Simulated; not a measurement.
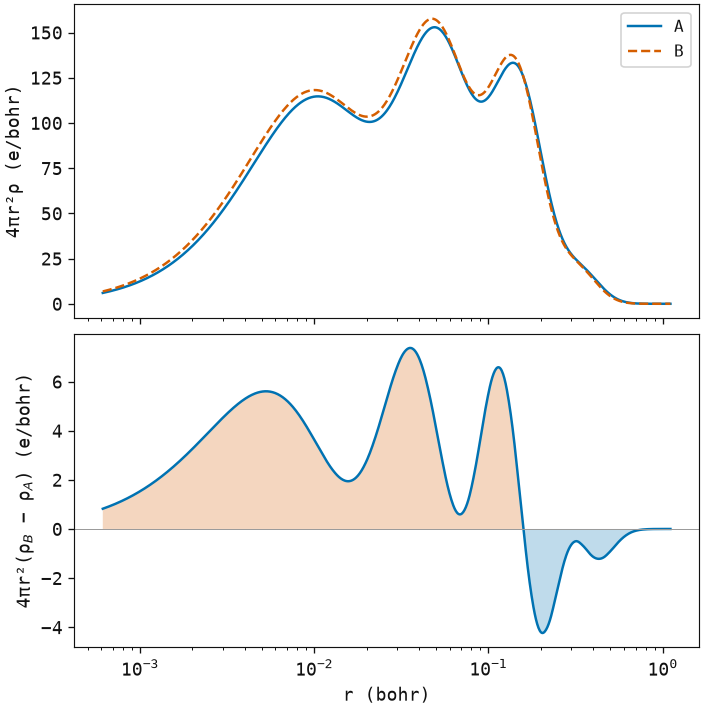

Two nuclei with the same 32 electrons, [Ar] 3d10 4s2 4p2 (high spin), were computed: Pb⁵⁰⁺; Po⁵²⁺. Method: scalar-relativistic Kohn-Sham, r2SCAN, spin-polarised, spherical densities, finite nucleus; computed with the in-house radial solver.

The plot shows both radial densities and the radial density of run B less that of run A; on the logarithmic r axis, areas aren't charges.

> Assign A and B and describe the change of the density.

A is Pb⁵⁰⁺; B is Po⁵²⁺. B holds 0.63 electrons more than A where the difference is positive (most at r = 0.036 bohr) and 0.63 electrons fewer where it is negative (most at r = 0.20 bohr), with no net change. The larger nuclear charge draws every shell in.

Time and hardware: two timed runs behind this needed 0.14 s of wall time each, on one thread (processor not recorded).
